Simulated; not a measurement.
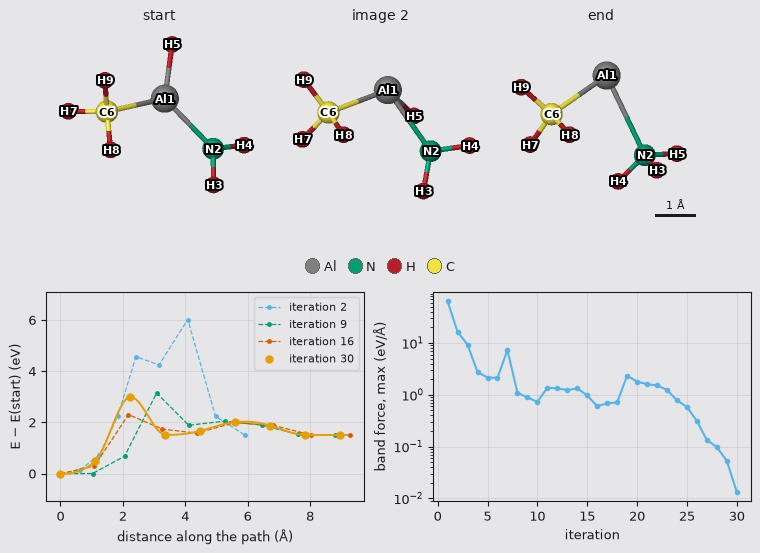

A nudged-elastic-band calculation for CH₆AlN. Images are numbered from 0 (start) to 8 (end). The plot follows the band through its iterations. A ball-and-stick model, seen at a tilt.

These are results of RKS PBE0-D4/def2-TZVP, not measurements. Settings: 7 movable images; climbing image; force threshold 0.05 eV/Å; iteration limit 60; starting path through a guess of the saddle point.

Question: Judge this run.

Answer: The run is converged, with reservations. The band converged in 30 iterations. The largest component of the band force went from 64 to 0.013 eV/Å. The climbing image converged on the top of the path. Its vibrational analysis gives one imaginary mode (1450i cm⁻¹), as a transition state must have. The first iteration put the highest image at 18.66 eV. The highest point, image 2, lies 3.00 eV above the start and 1.49 eV above the end; the end is at +1.51 eV relative to the start. The profile has 2 maxima (images 2, 5) with a dip at image 3 (+1.52 eV), so the process runs in steps.

The run took 3.1 min on 4 threads of Arm Neoverse V2, with other jobs on the host, peak memory 0.24 GiB.
